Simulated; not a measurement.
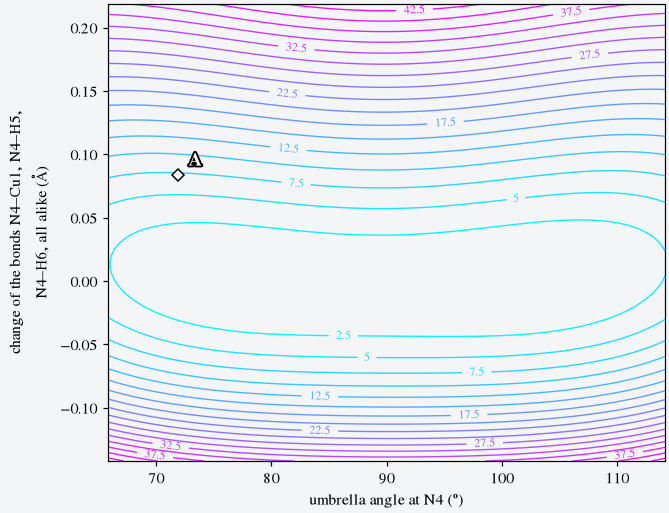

Cu(CO)(NH2). First axis: umbrella angle at N4 (between each of its bonds and their common axis; 90 is planar). Second axis: change of the bonds N4–Cu1, N4–H5, N4–H6, all alike. Nothing is relaxed (all other coordinates rigid). Grid: 9 × 9 points. Points are written as (first, second). Energies are in kcal/mol, from the relaxed molecule at the same level. Level of theory: RHF/def2-TZVP.

Drawn: contour lines labelled in kcal/mol, the point A. Between grid points the surface is interpolated.

Q: Which way does the force act at A, and how strong is it?

A: A, at (71.9°, 0.084 Å), is not a stationary point. The computed force is 0.047 kcal/mol for each degree towards smaller values of the first coordinate and 156 kcal/mol for each Å towards smaller values of the second coordinate.

Run time: the run behind this (6 atoms in its input) took 8.3 min (wall time) on one thread of Intel Xeon Platinum 8259CL (Skylake/Cascade Lake). The host was shared, and the program was a development build.
